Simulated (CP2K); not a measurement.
**CHClF2 (difluorochloromethane) at PBE/DZVP-MOLOPT-SR-GTH (core potential)**

What is the vertical ionisation energy of CHClF2 (difluorochloromethane) at PBE/DZVP-MOLOPT-SR-GTH (core potential)? 

The results are computed with CP2K 2026.2.

### Step 1. The molecule

CHClF2: 5 atoms, total charge 0, spin state singlet. As SMILES, `FC(F)Cl`. Geometry: relaxed at PBE0-D4/def2-TZVP.

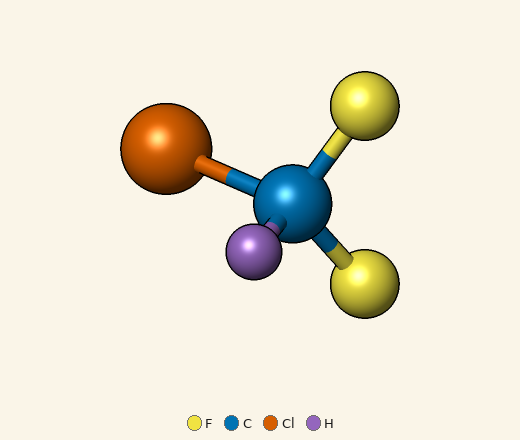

Viewed from a chosen angle; fluorine yellow, carbon blue, chlorine orange, hydrogen purple.

### Step 2. A single-point energy at PBE/DZVP-MOLOPT-SR-GTH (core potential)

Contents of calc.inp:

```
&global
    project_name calc
    run_type ENERGY
    print_level MEDIUM
&end

&force_eval
    method QS
    &dft
        basis_set_file_name BASIS_MOLOPT
        potential_file_name GTH_POTENTIALS
        &qs
            method GPW
            eps_default 1.0E-10
        &end
        &mgrid
            cutoff 400
            rel_cutoff 50
            ngrids 4
        &end
        &poisson
            periodic NONE
            poisson_solver MULTIPOLE
        &end
        # SCF settings
        &scf
            scf_guess ATOMIC
            eps_scf 1.0E-06
            max_scf 80
            added_mos 10
            &diagonalization
                algorithm STANDARD
            &end
            &mixing
                method DIRECT_P_MIXING
                alpha 0.4
            &end
        &end
        &xc
            &xc_functional PBE
            &end
        &end
        &print
            &moments
                periodic F
                reference COM
                max_moment 1
            &end
            &mo ON
                energies T
                occupation_numbers T
                ndigits 6
                &each
                    qs_scf 0
                &end
                add_last NUMERIC
            &end
            &hirshfeld OFF
            &end
        &end
    &end
    &subsys
        # vacuum box
        &cell
            abc 9.4 8.8 9
            periodic NONE
        &end
        &coord
            F      0.038900    -0.568100     1.222300
            C      0.109400     0.023600     0.028300
            F      0.844200    -0.745900    -0.776900
            Cl    -1.511000     0.208900    -0.640800
            H      0.568600     1.007800     0.125800
        &end
        &topology
            &center_coordinates
            &end
        &end
        &kind F
            basis_set DZVP-MOLOPT-SR-GTH-q7
            potential GTH-PBE-q7
        &end
        &kind C
            basis_set DZVP-MOLOPT-SR-GTH-q4
            potential GTH-PBE-q4
        &end
        &kind Cl
            basis_set DZVP-MOLOPT-SR-GTH-q7
            potential GTH-PBE-q7
        &end
        &kind H
            basis_set DZVP-MOLOPT-SR-GTH-q1
            potential GTH-PBE-q1
        &end
    &end
&end
```

Run with:

```
OMP_NUM_THREADS=1 cp2k.psmp calc.inp > calc.out
```

Output:

```text
CP2K| version string:                                       CP2K version 2026.2
[...]
 GLOBAL| Method name                                                        CP2K
[...]
 GLOBAL| Run type                                                         ENERGY
[...]
 DFT| Spin restricted Kohn-Sham (RKS) calculation                            RKS
 DFT| Multiplicity                                                             1
[...]
 DFT| Charge                                                                   0
[...]
 FUNCTIONAL| PBE:
 QS| Method:                                                                 GPW
[...]
 QS| Density cutoff [a.u.]:                                                200.0
[...]
 QS| Relative density cutoff [a.u.]:                                        25.0
[...]
                             - Atoms:                                          5
[...]
                             - Spherical basis functions:                     57
[...]
 Number of electrons:                                                         26
[...]
     1 P_Mix/Diag. 0.40E+00    1.1     0.97716838       -69.7123963540 -6.97E+01
[...]
    12 DIIS/Diag.  0.68E-06    1.0     0.00000030       -69.7480233211 -1.89E-11
  *** SCF run converged in    12 steps ***
[...]
  Overlap energy of the core charge distribution:               0.00000031968226
  Self energy of the core charge distribution:               -177.08411512772622
  Core Hamiltonian energy:                                     48.72823645351166
  Hartree energy:                                              72.94427926438232
  Exchange-correlation energy:                                -14.33642423095316
  Total energy:                                               -69.74802332110312
[...]
                     Mulliken Population Analysis
 #  Atom  Element  Kind  Atomic population                           Net charge
       1     F        1          7.102577                             -0.102577
       2     C        2          3.908972                              0.091028
       3     F        1          7.102999                             -0.102999
       4     Cl       3          6.991560                              0.008440
       5     H        4          0.893891                              0.106109
 # Total charge                             26.000000                 -0.000000
[...]
  Dipole moment [Debye]
    X=  0.4095494E+00 Y=  0.1186395E+01 Z=  0.6217951E-01  Total=      1.2566343
 ENERGY| Total FORCE_EVAL ( QS ) energy [hartree]            -69.748023321103119
[...]
```

Wall time 14 s (1 thread of Arm Neoverse V1, shared host); peak memory 0.67 GiB.

### Step 3. The doublet cation

Contents of molecule.xyz:

```xyz
5

F      0.038900    -0.568100     1.222300
C      0.109400     0.023600     0.028300
F      0.844200    -0.745900    -0.776900
Cl    -1.511000     0.208900    -0.640800
H      0.568600     1.007800     0.125800
```

Contents of qs.inp:

```
&GLOBAL
  PROJECT qs
  RUN_TYPE ENERGY
  PRINT_LEVEL MEDIUM
&END GLOBAL

&FORCE_EVAL
  METHOD Quickstep
  &DFT
    BASIS_SET_FILE_NAME BASIS_MOLOPT
    POTENTIAL_FILE_NAME GTH_POTENTIALS
    CHARGE 1
    MULTIPLICITY 2
    UKS T
    &QS
      METHOD GPW
      EPS_DEFAULT 1.0E-10
    &END QS
    &MGRID
      CUTOFF 400
      REL_CUTOFF 50
      NGRIDS 4
    &END MGRID
    &POISSON
      PERIODIC NONE
      POISSON_SOLVER MULTIPOLE
    &END POISSON
    &SCF
      SCF_GUESS ATOMIC
      EPS_SCF 1.0E-06
      MAX_SCF 40
      &OT
        MINIMIZER CG
        PRECONDITIONER FULL_SINGLE_INVERSE
      &END OT
      &OUTER_SCF
        EPS_SCF 1.0E-06
        MAX_SCF 10
      &END OUTER_SCF
    &END SCF
    &XC
      &XC_FUNCTIONAL PBE
      &END XC_FUNCTIONAL
    &END XC
    &PRINT
      &MOMENTS
        PERIODIC F
        REFERENCE COM
        MAX_MOMENT 1
      &END MOMENTS
      &MO_CUBES
        NLUMO 3
        NHOMO -1
        WRITE_CUBE F
      &END MO_CUBES
      &HIRSHFELD OFF
      &END HIRSHFELD
    &END PRINT
  &END DFT
  &SUBSYS
    &CELL
      ABC 9.4 8.8 9
      PERIODIC NONE
    &END CELL
    &TOPOLOGY
      COORD_FILE_NAME molecule.xyz
      COORD_FILE_FORMAT XYZ
      &CENTER_COORDINATES
      &END CENTER_COORDINATES
    &END TOPOLOGY
    &KIND F
      BASIS_SET DZVP-MOLOPT-SR-GTH-q7
      POTENTIAL GTH-PBE-q7
    &END KIND
    &KIND C
      BASIS_SET DZVP-MOLOPT-SR-GTH-q4
      POTENTIAL GTH-PBE-q4
    &END KIND
    &KIND Cl
      BASIS_SET DZVP-MOLOPT-SR-GTH-q7
      POTENTIAL GTH-PBE-q7
    &END KIND
    &KIND H
      BASIS_SET DZVP-MOLOPT-SR-GTH-q1
      POTENTIAL GTH-PBE-q1
    &END KIND
  &END SUBSYS
&END FORCE_EVAL
```

Run with:

```
OMP_NUM_THREADS=1 cp2k.psmp qs.inp > qs.out
```

Output:

```text
CP2K| version string:                                       CP2K version 2026.2
[...]
 GLOBAL| Method name                                                        CP2K
[...]
 GLOBAL| Run type                                                         ENERGY
[...]
 DFT| Spin unrestricted (spin-polarized) Kohn-Sham calculation               UKS
 DFT| Multiplicity                                                             2
[...]
 DFT| Charge                                                                   1
[...]
 FUNCTIONAL| PBE:
 QS| Method:                                                                 GPW
[...]
 QS| Density cutoff [a.u.]:                                                200.0
[...]
 QS| Relative density cutoff [a.u.]:                                        25.0
[...]
                             - Atoms:                                          5
[...]
                             - Spherical basis functions:                     57
[...]
 Number of electrons:                                                         13
[...]
     1 OT CG       0.80E-01    1.6     0.09310796       -67.6382252257 -6.76E+01
[...]
    19 OT CG       0.26E+00    1.6     0.00000086       -69.3045294825 -4.46E-10
  *** SCF run converged in    19 steps ***
[...]
  Overlap energy of the core charge distribution:               0.00000031968226
  Self energy of the core charge distribution:               -177.08411512772622
  Core Hamiltonian energy:                                     48.19318387143755
  Hartree energy:                                              73.53319561098877
  Exchange-correlation energy:                                -13.94679415688941
  Total energy:                                               -69.30452948250704
[...]
                     Mulliken Population Analysis
 #  Atom  Element  Kind  Atomic population (alpha,beta) Net charge  Spin moment
       1     F        1         3.523943     3.437660     0.038397     0.086283
       2     C        2         1.931918     1.924939     0.143142     0.006979
       3     F        1         3.523981     3.427419     0.048600     0.096561
       4     Cl       3         3.561263     2.842934     0.595803     0.718328
       5     H        4         0.458895     0.367047     0.174058     0.091848
 # Total charge and spin       13.000000    12.000000     1.000000     1.000000
[...]
  Dipole moment [Debye]
    X= -0.1137582E+01 Y=  0.2319802E+01 Z= -0.6808453E+00  Total=      2.6719141
[...]
 HOMO - LUMO gap [eV] :    0.155290
 ENERGY| Total FORCE_EVAL ( QS ) energy [hartree]            -69.304529482507036
[...]
```

Wall time 2.5 min (1 thread of Arm Neoverse V1, shared host); peak memory 0.84 GiB.

### Step 4. What came out

Level: PBE/DZVP-MOLOPT-SR-GTH (core potential).

| quantity | value |
| --- | --- |
| singlet CHClF2: total energy | -69.74802 Eh |
| singlet CHClF2: dipole moment | 1.26 D |
| singlet CHClF2: HOMO energy | -7.97 eV |
| singlet CHClF2: LUMO energy | -0.60 eV |
| singlet CHClF2: HOMO–LUMO gap | 7.38 eV |
| doublet cation: total energy | -69.30453 Eh |
| doublet cation: HOMO energy (highest over α and β) | -16.11 eV |
| doublet cation: LUMO energy (lowest over α and β) | -15.95 eV |
| doublet cation: ⟨S²⟩ | 0.752 |
| vertical ionisation energy (to the doublet cation) | 12.068 eV |

In words: The vertical ionisation energy comes to 12.07 eV (1164 kJ/mol). −ε(HOMO) before ionisation, 7.97 eV, is 4.10 eV below this ionisation energy.
